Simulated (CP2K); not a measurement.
# C4H6 (1,3-butadiene) at GFN2-xTB

What is the vertical ionisation energy of C4H6 (1,3-butadiene) at GFN2-xTB? 

The results are computed with CP2K 2026.2.

3 further runs of the same task are left out: 3 set aside as unsound or not needed.

**1. Starting point**

The species is C4H6 (10 atoms), meant as a singlet with charge 0. As SMILES, `C=CC=C`. Geometry: relaxed at PBE0-D4/def2-TZVP. This is one conformer, not always the lowest.

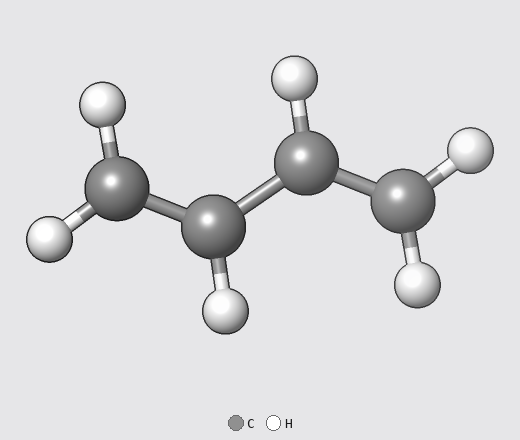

The structure, seen from a chosen angle (carbon grey, hydrogen white).

**2. A single-point energy at GFN2-xTB**

molecule.xyz

```xyz
10

C     -1.238700     0.817200    -1.071400
C     -0.552400     0.453400     0.010700
C      0.569100    -0.463500    -0.010200
C      1.255300    -0.827500     1.072000
H     -0.984700     0.433100    -2.054200
H     -2.072000     1.506400    -1.011400
H     -0.830800     0.855200     0.982800
H      0.847600    -0.865200    -0.982300
H      1.001000    -0.443600     2.054900
H      2.088600    -1.516600     1.012000
```

mol.inp

```
&GLOBAL
   PROJECT_NAME mol
   RUN_TYPE ENERGY
   PRINT_LEVEL MEDIUM
&END GLOBAL
&FORCE_EVAL
   METHOD QS
   &DFT
      CHARGE 0
      MULTIPLICITY 1
      &QS
         METHOD XTB
         EPS_DEFAULT 1.0E-10
         &XTB
            GFN_TYPE TBLITE
            &TBLITE
               METHOD GFN2
            &END TBLITE
            CHECK_ATOMIC_CHARGES F
         &END XTB
      &END QS
      &POISSON
         PERIODIC NONE
         POISSON_SOLVER ANALYTIC
      &END POISSON
      &SCF
         SCF_GUESS ATOMIC
         EPS_SCF 1.0E-06
         MAX_SCF 150
         ADDED_MOS 2
         &DIAGONALIZATION
            ALGORITHM STANDARD
         &END DIAGONALIZATION
         &MIXING
            METHOD DIRECT_P_MIXING
            ALPHA 0.4
         &END MIXING
         &SMEAR ON
            METHOD FERMI_DIRAC
            ELECTRONIC_TEMPERATURE [K] 300
         &END SMEAR
      &END SCF
      &PRINT
         &MOMENTS
            PERIODIC F
            REFERENCE COM
            MAX_MOMENT 1
         &END MOMENTS
         &MO ON
            ENERGIES T
            OCCUPATION_NUMBERS T
            NDIGITS 6
            &EACH
               QS_SCF 0
            &END EACH
            ADD_LAST NUMERIC
         &END MO
         &HIRSHFELD OFF
         &END HIRSHFELD
      &END PRINT
   &END DFT
   &SUBSYS
      &CELL
         ABC [angstrom] 16.2 15 16.1
         PERIODIC NONE
      &END CELL
      &TOPOLOGY
         COORD_FILE_NAME molecule.xyz
         COORD_FILE_FORMAT XYZ
         &CENTER_COORDINATES
         &END CENTER_COORDINATES
      &END TOPOLOGY
   &END SUBSYS
&END FORCE_EVAL
```

Launch:

```console
OMP_NUM_THREADS=1 cp2k.psmp -i mol.inp -o mol.out
```

Output:

```text
CP2K| version string:                                       CP2K version 2026.2
[...]
 GLOBAL| Method name                                                        CP2K
[...]
 GLOBAL| Run type                                                         ENERGY
[...]
                             - Atoms:                                         10
[...]
                             - Spherical basis functions:                     22
[...]
 Number of electrons:                                                         22
[...]
  *** SCF run converged in    10 steps ***
[...]
  Fermi energy:                                                -0.28163706624237
[...]
 TB_DIPOLE| Moment [Debye]          0.00003323      -0.00006294      -0.00007307
 TB_DIPOLE| Derivative [a.u.]       0.00000000       0.00000000       0.00000000
[...]
 ENERGY| Total FORCE_EVAL ( QS ) energy [hartree]            -11.552448932419880
[...]
```

Wall time 0.2 s (1 thread of Arm Neoverse V2, shared host).

**3. The doublet cation**

molecule.xyz is that of step 2.

calc.inp

```
&GLOBAL
 PROJECT_NAME calc
 RUN_TYPE ENERGY
 PRINT_LEVEL MEDIUM
&END
&FORCE_EVAL
 METHOD QUICKSTEP
 &DFT
  CHARGE 1
  MULTIPLICITY 2
  UNRESTRICTED_KOHN_SHAM T
  &QS
   METHOD XTB
   EPS_DEFAULT 1.0E-10
   &XTB
    GFN_TYPE TBLITE
    &TBLITE
     METHOD GFN2
    &END
    CHECK_ATOMIC_CHARGES F
   &END
  &END
  &POISSON
   PERIODIC NONE
   POISSON_SOLVER ANALYTIC
  &END
  &SCF
   SCF_GUESS ATOMIC
   EPS_SCF 1.0E-06
   MAX_SCF 150
   ADDED_MOS 2
   &DIAGONALIZATION
    ALGORITHM STANDARD
   &END
   &MIXING
    METHOD DIRECT_P_MIXING
    ALPHA 0.4
   &END
   &SMEAR ON
    METHOD FERMI_DIRAC
    ELECTRONIC_TEMPERATURE [K] 300
    FIXED_MAGNETIC_MOMENT 1.0
   &END
  &END
  &PRINT
   &MOMENTS
    PERIODIC F
    REFERENCE COM
    MAX_MOMENT 1
   &END
   &MO ON
    ENERGIES T
    OCCUPATION_NUMBERS T
    NDIGITS 6
    &EACH
     QS_SCF 0
    &END
    ADD_LAST NUMERIC
   &END
   &HIRSHFELD OFF
   &END
  &END
 &END
 &SUBSYS
  &CELL
   ABC [angstrom] 16.2 15 16.1
   PERIODIC NONE
  &END
  &TOPOLOGY
   COORD_FILE_NAME molecule.xyz
   COORD_FILE_FORMAT XYZ
   &CENTER_COORDINATES
   &END
  &END
 &END
&END
```

Launch:

```console
OMP_NUM_THREADS=1 cp2k.psmp -i calc.inp > calc.out 2>&1
```

Output:

```text
CP2K| version string:                                       CP2K version 2026.2
[...]
 GLOBAL| Method name                                                        CP2K
[...]
 GLOBAL| Run type                                                         ENERGY
[...]
                             - Atoms:                                         10
[...]
                             - Spherical basis functions:                     22
[...]
 Number of electrons:                                                         11
[...]
  *** SCF run converged in    14 steps ***
[...]
  Fermi energy:                                                -0.59796482274278
[...]
 TB_DIPOLE| Moment [Debye]          0.00005365      -0.00021947       0.00019956
 TB_DIPOLE| Derivative [a.u.]       0.00000000       0.00000000       0.00000000
[...]
 ENERGY| Total FORCE_EVAL ( QS ) energy [hartree]            -11.039666827508361
[...]
```

Wall time 0.22 s (1 thread of Arm Neoverse V2, shared host).

**4. Results**

Level: GFN2-xTB.

```
                                               quantity          value
                             singlet C4H6: total energy   -11.55245 Eh
singlet C4H6: dipole moment (from atomic charges alone)         0.00 D
                              singlet C4H6: HOMO energy      -10.52 eV
                              singlet C4H6: LUMO energy       -6.77 eV
                            singlet C4H6: HOMO–LUMO gap        3.75 eV
                        singlet C4H6: dispersion energy  -11.56 kJ/mol
                           doublet cation: total energy   -11.03967 Eh
     doublet cation: HOMO energy (highest over α and β)      -17.83 eV
      doublet cation: LUMO energy (lowest over α and β)      -17.41 eV
                      doublet cation: dispersion energy   -9.14 kJ/mol
     vertical ionisation energy (to the doublet cation)      13.954 eV
```

What this shows: The vertical ionisation energy comes to 13.95 eV (322 kcal/mol). No empirical shift is applied, and without it xTB methods put this difference several eV too high.
